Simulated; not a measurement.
# Geometry relaxation of Si₃NH₈ClO₂ (part 2 of 2)

Continued. System: Si₃NH₈ClO₂. Method: RKS PBE0-D4/def2-TZVP.

### Trajectory as extended XYZ, continued
```
15
Properties=species:S:1:pos:R:3:forces:R:3 step=9 energy=-41861.13411
Si    0.9076    0.3659    1.3318   -0.0255   0.0224  -0.0373
O    -0.6541    0.6731    1.0514   -0.0109  -0.0055   0.0185
Si   -2.1843    0.3969    1.5798    0.0155   0.0305   0.0202
O     1.3129   -1.1540    0.9744    0.0198  -0.0376  -0.0029
Si    1.2149   -2.3690   -0.1218    0.0223   0.0108   0.0213
Cl    1.2205    0.5423    3.3551    0.0015  -0.0017   0.0116
N     1.8061    1.4421    0.3879   -0.0289  -0.0213   0.0010
H    -2.5261   -1.0383    1.4028    0.0014   0.0169   0.0008
H    -2.3098    0.7678    3.0119    0.0032  -0.0172  -0.0110
H    -3.0949    1.2380    0.7668   -0.0022  -0.0160  -0.0136
H     1.4634   -3.6476    0.5863   -0.0135   0.0046  -0.0005
H     2.2453   -2.1810   -1.1740   -0.0064   0.0082  -0.0099
H    -0.1341   -2.3883   -0.7428    0.0020  -0.0031  -0.0028
H     2.8086    1.3595    0.3385   -0.0230   0.0304   0.0038
H     1.5006    2.3984    0.3034    0.0448  -0.0213   0.0009
15
Properties=species:S:1:pos:R:3:forces:R:3 step=12 energy=-41861.13481
Si    0.9047    0.3629    1.3315   -0.0141   0.0073  -0.0008
O    -0.6568    0.6730    1.0555    0.0049  -0.0046   0.0067
Si   -2.1872    0.4017    1.5842   -0.0015  -0.0069   0.0034
O     1.3116   -1.1579    0.9776    0.0029  -0.0084   0.0053
Si    1.2195   -2.3667   -0.1253   -0.0043   0.0029   0.0038
Cl    1.2229    0.5410    3.3550   -0.0015   0.0020  -0.0030
N     1.8037    1.4342    0.3829    0.0124   0.0019  -0.0054
H    -2.5262   -1.0358    1.4243    0.0030   0.0057   0.0016
H    -2.3158    0.7851    3.0122   -0.0004   0.0029  -0.0088
H    -3.0988    1.2247    0.7540    0.0026   0.0001   0.0025
H     1.4632   -3.6483    0.5783    0.0039   0.0004  -0.0038
H     2.2498   -2.1690   -1.1761   -0.0019  -0.0014   0.0000
H    -0.1283   -2.3865   -0.7495    0.0021   0.0013  -0.0046
H     2.8070    1.3541    0.3463   -0.0070   0.0002  -0.0014
H     1.5073    2.3932    0.3008   -0.0010  -0.0034   0.0045
15
Properties=species:S:1:pos:R:3:forces:R:3 step=15 energy=-41861.13530
Si    0.8979    0.3455    1.3374    0.0078  -0.0004   0.0010
O    -0.6610    0.6550    1.0487   -0.0114  -0.0067   0.0067
Si   -2.1900    0.4099    1.5953   -0.0156  -0.0048   0.0020
O     1.3063   -1.1799    1.0001   -0.0134  -0.0032  -0.0043
Si    1.2289   -2.3562   -0.1407    0.0072   0.0096   0.0083
Cl    1.2053    0.5410    3.3607    0.0009   0.0010  -0.0019
N     1.8026    1.4074    0.3826    0.0288  -0.0061   0.0056
H    -2.5248   -1.0364    1.5230    0.0063   0.0205   0.0021
H    -2.3185    0.8800    2.9978    0.0022  -0.0042  -0.0198
H    -3.1051    1.1796    0.7178    0.0109  -0.0096   0.0100
H     1.4715   -3.6564    0.5285    0.0000   0.0017  -0.0046
H     2.2684   -2.1244   -1.1756   -0.0056  -0.0031   0.0027
H    -0.1128   -2.3612   -0.7786    0.0035  -0.0014  -0.0018
H     2.8075    1.3388    0.3712   -0.0077  -0.0066  -0.0082
H     1.5004    2.3626    0.2835   -0.0139   0.0135   0.0023
15
Properties=species:S:1:pos:R:3:forces:R:3 step=18 energy=-41861.13579
Si    0.8904    0.3311    1.3472    0.0089   0.0013  -0.0089
O    -0.6679    0.6428    1.0572   -0.0044   0.0022   0.0060
Si   -2.1980    0.4185    1.6088   -0.0229   0.0064   0.0191
O     1.2921   -1.1978    1.0155   -0.0087  -0.0113  -0.0201
Si    1.2402   -2.3445   -0.1581    0.0173   0.0184   0.0193
Cl    1.1973    0.5360    3.3692   -0.0005  -0.0017   0.0008
N     1.7997    1.3848    0.3870   -0.0145  -0.0042   0.0056
H    -2.5191   -1.0331    1.6328    0.0062   0.0343  -0.0020
H    -2.3416    0.9831    2.9755    0.0068  -0.0174  -0.0315
H    -3.1142    1.1217    0.6771    0.0163  -0.0209   0.0121
H     1.4789   -3.6602    0.4816   -0.0068   0.0024  -0.0035
H     2.2975   -2.0821   -1.1675   -0.0059  -0.0011   0.0011
H    -0.0890   -2.3375   -0.8213    0.0031  -0.0043   0.0016
H     2.8025    1.2986    0.3542   -0.0029   0.0035   0.0009
H     1.5079    2.3442    0.2922    0.0080  -0.0076  -0.0003
15
Properties=species:S:1:pos:R:3:forces:R:3 step=21 energy=-41861.13620
Si    0.8813    0.3228    1.3500   -0.0069  -0.0094   0.0162
O    -0.6764    0.6450    1.0703    0.0099   0.0022  -0.0111
Si   -2.2067    0.4308    1.6236   -0.0074  -0.0022   0.0043
O     1.2744   -1.2068    1.0119   -0.0079   0.0073  -0.0005
Si    1.2536   -2.3403   -0.1737   -0.0008  -0.0028   0.0016
Cl    1.1965    0.5197    3.3718    0.0011  -0.0014   0.0004
N     1.7928    1.3718    0.3888    0.0174   0.0112  -0.0137
H    -2.5141   -1.0191    1.7150    0.0004  -0.0020  -0.0001
H    -2.3618    1.0564    2.9598   -0.0005   0.0029   0.0027
H    -3.1245    1.0766    0.6549    0.0014  -0.0007   0.0006
H     1.4801   -3.6617    0.4577    0.0013  -0.0033  -0.0021
H     2.3323   -2.0640   -1.1563   -0.0029  -0.0016  -0.0004
H    -0.0606   -2.3323   -0.8663    0.0050  -0.0001  -0.0018
H     2.7936    1.2705    0.3408   -0.0045  -0.0020   0.0042
H     1.5162    2.3362    0.3035   -0.0056   0.0019  -0.0005
15
Properties=species:S:1:pos:R:3:forces:R:3 step=23 energy=-41861.13629
Si    0.8653    0.3087    1.3504    0.0146  -0.0104   0.0173
O    -0.6900    0.6483    1.0824   -0.0151  -0.0008  -0.0139
Si   -2.2188    0.4518    1.6481   -0.0158  -0.0086   0.0206
O     1.2433   -1.2218    1.0003   -0.0129  -0.0019   0.0007
Si    1.2741   -2.3398   -0.1995    0.0048   0.0020  -0.0152
Cl    1.1945    0.4878    3.3722   -0.0019  -0.0007  -0.0049
N     1.7830    1.3544    0.3907    0.0022   0.0105  -0.0068
H    -2.5058   -0.9940    1.8467    0.0057   0.0423  -0.0049
H    -2.3854    1.1749    2.9354    0.0033  -0.0209  -0.0349
H    -3.1426    1.0125    0.6312    0.0136  -0.0126   0.0222
H     1.4816   -3.6693    0.4219   -0.0022   0.0045  -0.0003
H     2.3903   -2.0472   -1.1358   -0.0109  -0.0015   0.0104
H    -0.0106   -2.3282   -0.9463    0.0095   0.0010   0.0085
H     2.7829    1.2461    0.3468    0.0176  -0.0024  -0.0024
H     1.5148    2.3214    0.3071   -0.0125  -0.0006   0.0038
15
Properties=species:S:1:pos:R:3:forces:R:3 step=26 energy=-41861.13666
Si    0.8624    0.3025    1.3474    0.0009   0.0060  -0.0049
O    -0.6921    0.6443    1.0725   -0.0046   0.0028  -0.0055
Si   -2.2169    0.4577    1.6529   -0.0020  -0.0107   0.0075
O     1.2353   -1.2290    0.9982    0.0022  -0.0154  -0.0122
Si    1.2784   -2.3422   -0.2065   -0.0027   0.0118   0.0087
Cl    1.1865    0.4785    3.3700   -0.0011   0.0006   0.0001
N     1.7823    1.3515    0.3918    0.0052  -0.0128   0.0106
H    -2.5028   -0.9823    1.8802    0.0030   0.0101  -0.0026
H    -2.3741    1.2017    2.9275   -0.0002  -0.0006  -0.0109
H    -3.1487    0.9977    0.6337    0.0056   0.0003   0.0087
H     1.4744   -3.6743    0.4127    0.0012   0.0007   0.0000
H     2.4061   -2.0484   -1.1274   -0.0034   0.0001   0.0031
H     0.0026   -2.3247   -0.9672    0.0043   0.0019   0.0016
H     2.7850    1.2594    0.3667   -0.0107   0.0061  -0.0039
H     1.4981    2.3132    0.2990    0.0023  -0.0008  -0.0002
15
Properties=species:S:1:pos:R:3:forces:R:3 step=29 energy=-41861.13680
Si    0.8545    0.2940    1.3481    0.0109   0.0139  -0.0432
O    -0.6980    0.6394    1.0649   -0.0032  -0.0017   0.0047
Si   -2.2182    0.4653    1.6620    0.0003   0.0000  -0.0013
O     1.2268   -1.2378    0.9984   -0.0012  -0.0046   0.0068
Si    1.2877   -2.3400   -0.2150    0.0003   0.0030   0.0008
Cl    1.1687    0.4676    3.3714    0.0021   0.0007   0.0155
N     1.7793    1.3419    0.3961   -0.0099  -0.0086   0.0086
H    -2.4995   -0.9679    1.9295   -0.0007  -0.0002   0.0011
H    -2.3684    1.2443    2.9157    0.0010   0.0002   0.0003
H    -3.1579    0.9773    0.6361   -0.0002  -0.0002   0.0002
H     1.4748   -3.6774    0.3954    0.0002  -0.0003  -0.0003
H     2.4289   -2.0383   -1.1162    0.0000   0.0001   0.0004
H     0.0239   -2.3154   -0.9949    0.0001   0.0003   0.0000
H     2.7817    1.2512    0.3680   -0.0001  -0.0014   0.0028
H     1.4922    2.3015    0.2921    0.0004  -0.0013   0.0034
15
Properties=species:S:1:pos:R:3:forces:R:3 step=32 energy=-41861.13694
Si    0.8426    0.2827    1.3419   -0.0066  -0.0035   0.0157
O    -0.7086    0.6336    1.0563   -0.0009  -0.0053   0.0019
Si   -2.2224    0.4783    1.6761    0.0000  -0.0006   0.0059
O     1.2102   -1.2504    0.9934   -0.0001  -0.0021  -0.0039
Si    1.3021   -2.3402   -0.2295    0.0027   0.0030  -0.0029
Cl    1.1508    0.4513    3.3684   -0.0009   0.0002  -0.0058
N     1.7734    1.3301    0.3970    0.0010   0.0070  -0.0079
H    -2.4958   -0.9436    2.0073    0.0012   0.0082  -0.0042
H    -2.3618    1.3086    2.8982   -0.0002  -0.0025  -0.0072
H    -3.1743    0.9444    0.6394    0.0030  -0.0025   0.0039
H     1.4737   -3.6836    0.3722   -0.0016   0.0005  -0.0004
H     2.4666   -2.0299   -1.0977   -0.0030  -0.0001   0.0019
H     0.0589   -2.3071   -1.0418    0.0030  -0.0005   0.0025
H     2.7763    1.2424    0.3782    0.0008  -0.0033   0.0010
H     1.4849    2.2891    0.2920    0.0015   0.0015  -0.0005
15
Properties=species:S:1:pos:R:3:forces:R:3 step=34 energy=-41861.13700
Si    0.8313    0.2723    1.3397   -0.0043  -0.0075   0.0126
O    -0.7187    0.6243    1.0492   -0.0128  -0.0035   0.0090
Si   -2.2270    0.4890    1.6883    0.0032  -0.0045   0.0086
O     1.1991   -1.2611    0.9922   -0.0002  -0.0062  -0.0090
Si    1.3161   -2.3373   -0.2412    0.0017   0.0068   0.0041
Cl    1.1324    0.4416    3.3672   -0.0009  -0.0007  -0.0040
N     1.7669    1.3172    0.3970    0.0062   0.0096  -0.0100
H    -2.4955   -0.9205    2.0729    0.0016   0.0121  -0.0068
H    -2.3564    1.3617    2.8822   -0.0004  -0.0042  -0.0152
H    -3.1889    0.9166    0.6439    0.0054  -0.0012   0.0073
H     1.4750   -3.6872    0.3494   -0.0009   0.0011  -0.0017
H     2.4987   -2.0174   -1.0813   -0.0049  -0.0012   0.0027
H     0.0901   -2.2950   -1.0789    0.0046  -0.0004   0.0027
H     2.7693    1.2233    0.3781    0.0002  -0.0003   0.0002
H     1.4841    2.2780    0.2931    0.0015   0.0001  -0.0004
15
Properties=species:S:1:pos:R:3:forces:R:3 step=37 energy=-41861.13707
Si    0.8281    0.2674    1.3407    0.0015   0.0082  -0.0154
O    -0.7225    0.6183    1.0520    0.0020  -0.0036   0.0070
Si   -2.2301    0.4928    1.6938    0.0003   0.0014  -0.0054
O     1.1969   -1.2655    0.9917   -0.0008  -0.0030  -0.0021
Si    1.3224   -2.3359   -0.2457   -0.0003   0.0032   0.0025
Cl    1.1310    0.4371    3.3674    0.0010   0.0002   0.0036
N     1.7630    1.3123    0.3953   -0.0032  -0.0072   0.0072
H    -2.4998   -0.9105    2.0974    0.0005   0.0020   0.0011
H    -2.3589    1.3842    2.8728    0.0004  -0.0009   0.0012
H    -3.1920    0.9062    0.6444   -0.0002  -0.0005  -0.0001
H     1.4756   -3.6888    0.3394    0.0003  -0.0001   0.0002
H     2.5111   -2.0131   -1.0754    0.0001  -0.0002   0.0004
H     0.1031   -2.2890   -1.0923    0.0002   0.0001   0.0000
H     2.7651    1.2155    0.3750   -0.0009   0.0011  -0.0006
H     1.4835    2.2745    0.2950   -0.0009  -0.0006   0.0006
15
Properties=species:S:1:pos:R:3:forces:R:3 step=40 energy=-41861.13712
Si    0.8186    0.2546    1.3395    0.0002  -0.0009   0.0032
O    -0.7322    0.6050    1.0537   -0.0016  -0.0007   0.0010
Si   -2.2369    0.5052    1.7067   -0.0009   0.0003   0.0030
O     1.1879   -1.2778    0.9884   -0.0025   0.0003  -0.0027
Si    1.3386   -2.3340   -0.2585   -0.0003  -0.0007   0.0019
Cl    1.1231    0.4230    3.3666   -0.0001  -0.0008  -0.0014
N     1.7531    1.2997    0.3945    0.0037   0.0011   0.0011
H    -2.5059   -0.8809    2.1666    0.0008   0.0045  -0.0021
H    -2.3593    1.4419    2.8512    0.0005  -0.0029  -0.0040
H    -3.2036    0.8787    0.6466    0.0015  -0.0012   0.0020
H     1.4764   -3.6937    0.3146    0.0009   0.0003  -0.0006
H     2.5464   -2.0040   -1.0576   -0.0022  -0.0007   0.0008
H     0.1385   -2.2753   -1.1314    0.0022   0.0008   0.0001
H     2.7550    1.2000    0.3721   -0.0006   0.0019  -0.0012
H     1.4767    2.2633    0.2987   -0.0014  -0.0012  -0.0009
```

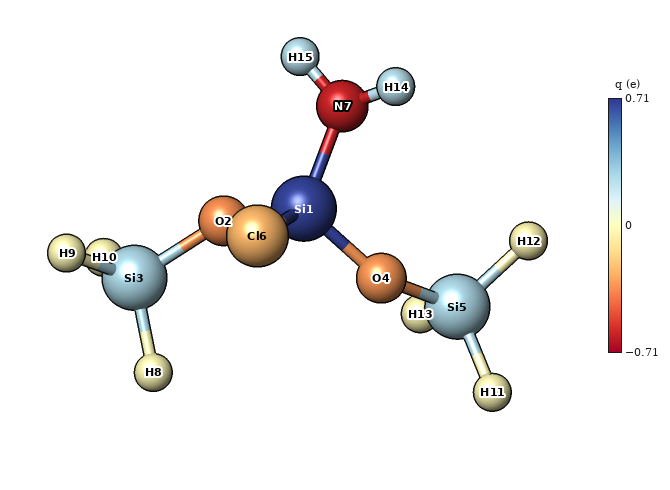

*Mulliken charges, as the colour of each atom (ball-and-stick view, seen at a tilt; atoms are numbered from 1 in the order of the input).*

By element: Si +0.27 to +0.67, O −0.35 to −0.33, Cl −0.25, N −0.60 and H −0.03 to +0.25 e.

This output came from the following input.

### Input
```yaml
crystal:
  periodic: [false, false, false]
  atoms:
    - {symbol: Si, position_ang: [0.905516, 0.364528, 1.341903]}
    - {symbol: O, position_ang: [-0.653718, 0.701408, 1.119303]}
    - {symbol: Si, position_ang: [-2.207064, 0.396080, 1.569836]}
    - {symbol: O, position_ang: [1.307644, -1.133723, 0.937243]}
    - {symbol: Si, position_ang: [1.212434, -2.383006, -0.134068]}
    - {symbol: Cl, position_ang: [1.336508, 0.582081, 3.330927]}
    - {symbol: N, position_ang: [1.766759, 1.456278, 0.335629]}
    - {symbol: H, position_ang: [-2.527573, -1.031676, 1.326890]}
    - {symbol: H, position_ang: [-2.372455, 0.707854, 3.011291]}
    - {symbol: H, position_ang: [-3.087245, 1.267044, 0.757941]}
    - {symbol: H, position_ang: [1.467629, -3.623775, 0.638978]}
    - {symbol: H, position_ang: [2.250561, -2.226857, -1.178050]}
    - {symbol: H, position_ang: [-0.141459, -2.443398, -0.733430]}
    - {symbol: H, position_ang: [2.769020, 1.334752, 0.287513]}
    - {symbol: H, position_ang: [1.549988, 2.437990, 0.439625]}
basis:
  gaussian: {orbitals: def2-TZVP}
hamiltonian: {xc: pbe0, dispersion: d4}
relax: {f_tol: 0.005, max_steps: 200}
```

Run as:
```bash
dft run in.yaml --threads 4 --pin off --events-out ev --progress --plain --max-ram 46080MiB --backend cuda --devices 0, --max-vram 37GiB
```

### Results in brief

- outcome: converged
- total energy: −41861.1372 eV
- mean-field energy: −41860.7313 eV
- dispersion energy: −0.4059 eV
- SCF solution under orbital rotations: stable
- largest force (length of the vector) at the end: 0.005 eV/Å
- dipole moment: 1.71 D
- hardware: 4 CPU threads and a GPU, shared host
- wall time: 90 s (CPU time 2.1 min)
- peak memory: 1.4 GiB

Hardware: one NVIDIA H100 GPU, with 4 threads of AMD EPYC 7R13. The machine and GPU were shared with other jobs. The program was a development build.
